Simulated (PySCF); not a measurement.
```xyz
12

In   -0.0612   -0.0783    0.1196
C     2.1054   -0.1663    0.0779
H     2.4387   -1.0141   -0.5387
H     2.4782   -0.3294    1.1017
H     2.5487    0.7613   -0.3112
C    -1.2083    1.7554   -0.0193
H    -2.2881    1.5596    0.0340
H    -0.9838    2.2667   -0.9681
H    -0.9282    2.4336    0.8017
P    -1.3104   -2.2320    0.5252
H    -2.3022   -1.9558   -0.4663
H    -0.4887   -3.0008   -0.3565
```

Geometry: PBE0-D3(BJ)/def2-SVP; core potentials replace the inner electrons of In.

The calculation used PySCF, PBE0/def2-SVPD, SCF density, gas phase, scalar-relativistic core potentials on the heavy atoms.

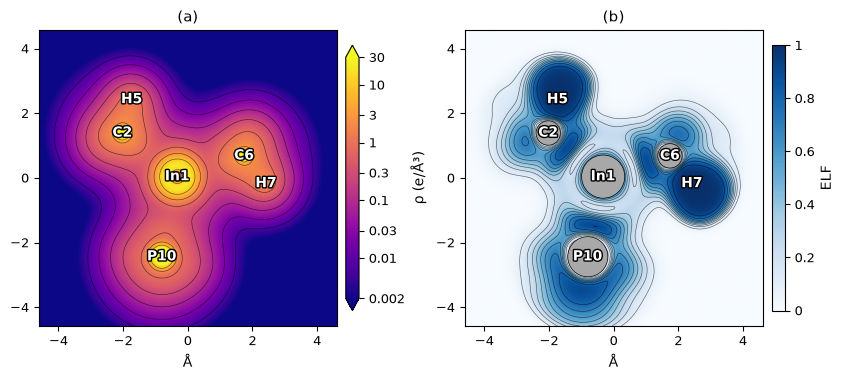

C2H8InP. (a) electron density; (b) electron localisation function on the plane of atoms C2, In1 and P10. Grey discs cover the atomic cores in the ELF map.

### What does the map show?

The section cuts through In, C, H and P sites. C–In (2.17 Å): the density is about 0.64 e/Å³ at the midpoint; the ELF peaks at about 0.90 in the valence shell of C, 0.7 Å from its nucleus, and drops to about 0.15 between the two atoms. In–P (2.52 Å): ρ at the midpoint is about 0.47 e/Å³; the ELF peaks at about 0.90 between the atoms: a shared electron pair. C–H (1.10 Å): ρ at the midpoint is about 1.9 e/Å³; the ELF climbs to about 1 towards the hydrogen, as it does in any bond to H: an ordinary covalent bond to hydrogen. The ELF also peaks beside P10, away from the bonds: lone-pair regions.

The TDDFT PBE0/def2-SVPD run behind this (12 atoms in its input) took 75 s of wall time on one thread (processor not recorded).
